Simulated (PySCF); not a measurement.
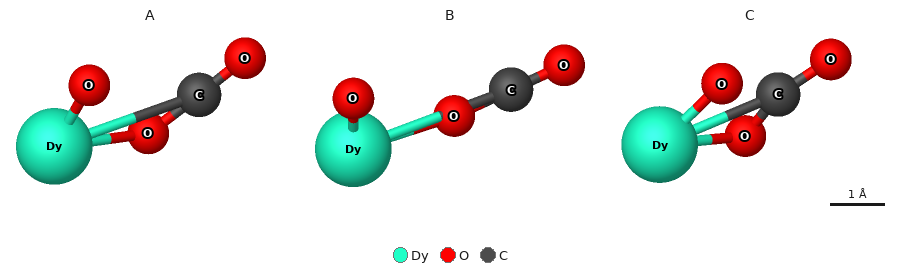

3 geometries from one relaxation of DyCO3 (charge +2), in shuffled order. Style: ball-and-stick. Shown from a free direction.

The start is a saddle point found before, displaced along its imaginary mode.

Computed with PySCF 2.14.0, RKS PBE0, Dy lcecp-2-SVP with ECP54, O def2-SVP, C def2-SVP; non-relativistic Hamiltonian with scalar-relativistic core potentials; density fitting. (symmetry kept (Cs))

**Put them in the order of the run, from the start to the converged end.**

C, A, B. They are steps 0, 8, 25, at +66.3 kcal/mol, +6.16 kcal/mol relative to the last. The energy falls by 66.3 kcal/mol in 25 geometry steps. The largest force component goes from 13 to 0.015 eV/Å. The largest move after the best rigid fit is that of an O atom, 1.54 Å. By element the largest moves are O 1.54 Å, C 0.77 Å, Dy 0.14 Å. Among the contacts that change: C–O 1.693 → 3.919 Å, C–Dy 2.513 → 3.362 Å, Dy–O 2.070 → 2.176 Å, C–O 1.190 → 1.126 Å. Among the angles between lasting bonds that change: Dy–O–C 98.3° → 167.2°, O–C–O 146.8° → 179.3°, O–Dy–O 69.4° → 100.2°.

Run time: the PySCF run behind this (5 atoms in its input) needed 2.1 min of wall time on 2 threads of Arm Neoverse V1. The host was shared with other jobs.
